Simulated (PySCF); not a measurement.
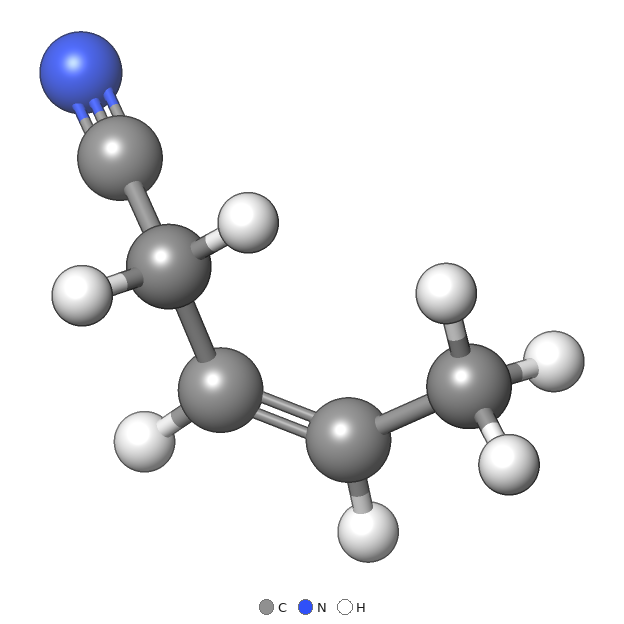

Double and triple bonds are drawn as two and three sticks.

Computed geometry: PBE0-D3(BJ)/def2-SVP optimisation. No frequency run is at hand to confirm it as a minimum.

Which formula does it have?

Answer. C5H7N, 13 atoms: 5 carbon, 7 hydrogen and 1 nitrogen.

Count the bonded pairs by element.

Answer. 7 C–H, 4 C–C, 1 C–N.

What is the point group of this geometry?

Answer. C1.

Name some functional groups or characteristic bonds that it holds.

Answer. Among them: nitrile, alkene.

More results for the same structure follow; atom numbers are the same in all pictures, views and colours differ.

Shape

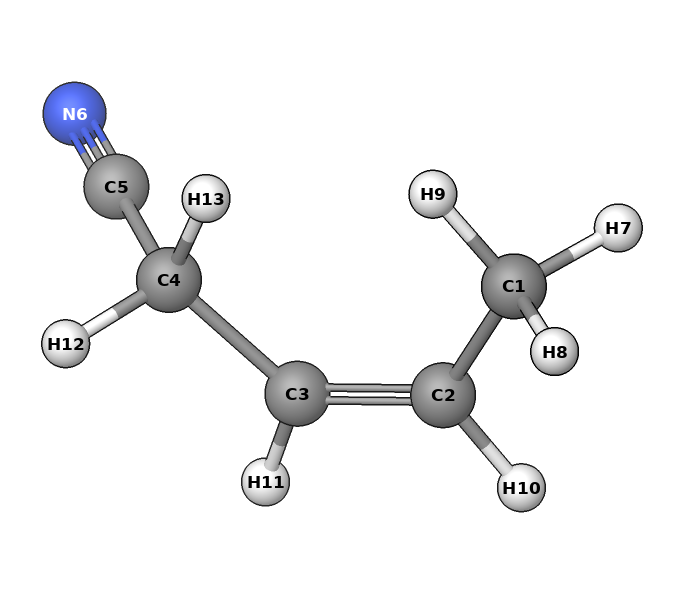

No frequency run is at hand to confirm it as a minimum.

How are the neighbours of atom 1 arranged?

Answer. C1 has 4 neighbours (C2 at 1.49, H7 at 1.10, H8 at 1.10, H9 at 1.10 Å); the arrangement is tetrahedral.

How are the neighbours of atom 5 arranged?

Answer. C5 has 2 neighbours (C4 at 1.46, N6 at 1.16 Å); the arrangement is linear.

Describe the coordination of atom 2.

Answer. C2 has 3 neighbours (C1 at 1.49, C3 at 1.34, H10 at 1.10 Å); the arrangement is trigonal planar.

How are the neighbours of atom 4 arranged?

Answer. C4 has 4 neighbours (C3 at 1.50, C5 at 1.46, H12 at 1.10, H13 at 1.10 Å); the arrangement is tetrahedral.

What is the dihedral angle C2–C3–C4–C5?

Answer. 118° in size, that is anticlinal.

NMR shielding

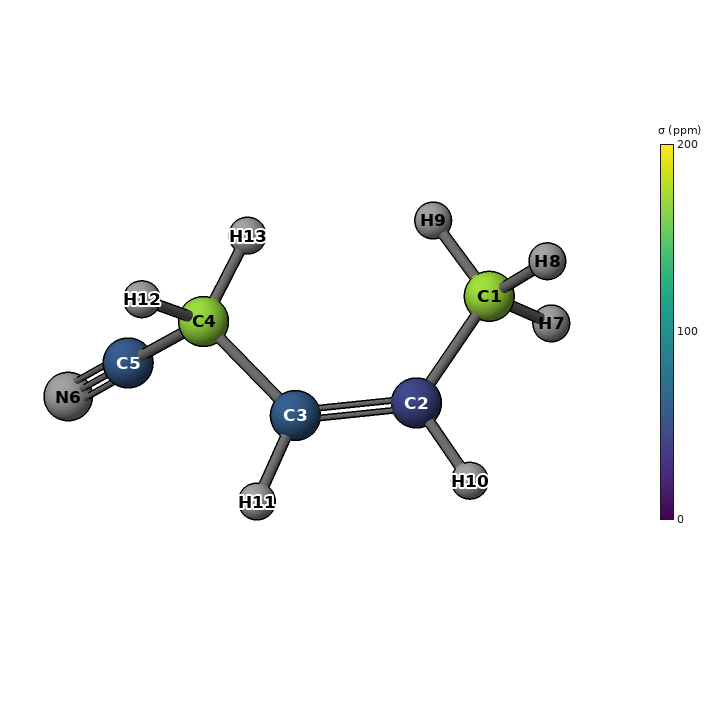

Atoms are coloured by their isotropic NMR shieldings (C only, the others grey). No frequency run is at hand to confirm it as a minimum. Level of theory: GIAO PBE0/pcSseg-1 NMR shielding, non-relativistic, IEF-PCM tetrahydrofuran (PySCF 2.14.0).

Which C atom is the most shielded (lowest chemical shift)?

Answer. C1 (169.7 ppm).

Which C atom is the least shielded (highest chemical shift)?

Answer. C2 (43.1 ppm).

How wide is the range of C shifts?

Answer. 126.6 ppm.

List the isotropic NMR shieldings of the C atoms.

```csv
atom,σ (ppm)
C1,169.7
C2,43.1
C3,59.5
C4,168.5
C5,56.9
```

Electronic properties

No frequency run is at hand to confirm it as a minimum. Properties computed with B3LYP/def2-SVPD in methanol (IEF-PCM) (PySCF 2.14.0). Excitations: vertical, linear response.

Give the HOMO energy (Kohn–Sham orbital) at this level.

Answer. −7.21 eV.

Estimate the lowest vertical singlet excitation.

Answer. 6.50 eV.

Give the mean static polarisability at this level.

Answer. 87.4 bohr³.

Give the brightest of the 6 lowest singlets at this level.

Answer. 7.42 eV.

Charges

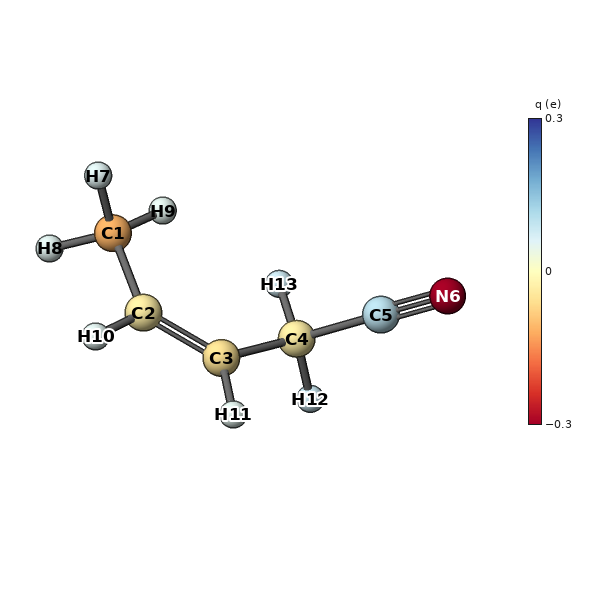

Atoms are coloured by their Hirshfeld charges. No frequency run is at hand to confirm it as a minimum. Method: PBE0/pcSseg-1 in methanol (IEF-PCM) (PySCF 2.14.0).

Which atom carries the highest charge (most positive or least negative)?

Answer. C5 (0.10 e).

And the lowest?

Answer. N6 (−0.30 e).

List the Hirshfeld charges.

```csv
atom,value (e)
C1,−0.11
C2,−0.03
C3,−0.05
C4,−0.03
C5,0.10
N6,−0.30
H7,0.05
H8,0.05
H9,0.05
H10,0.05
H11,0.05
H12,0.08
H13,0.08
```

Wall time of the runs with 13 atoms in the input: PBE0/pcSseg-1 NMR shielding (2 runs), 8.3 to 9.3 s each; TDDFT B3LYP/def2-SVPD, 14 s; PBE0-D3(BJ)/def2-SVP geometry optimisation, 37 s. They ran on one thread (processor not recorded). The times give a sense of scale, and aren't a controlled comparison.
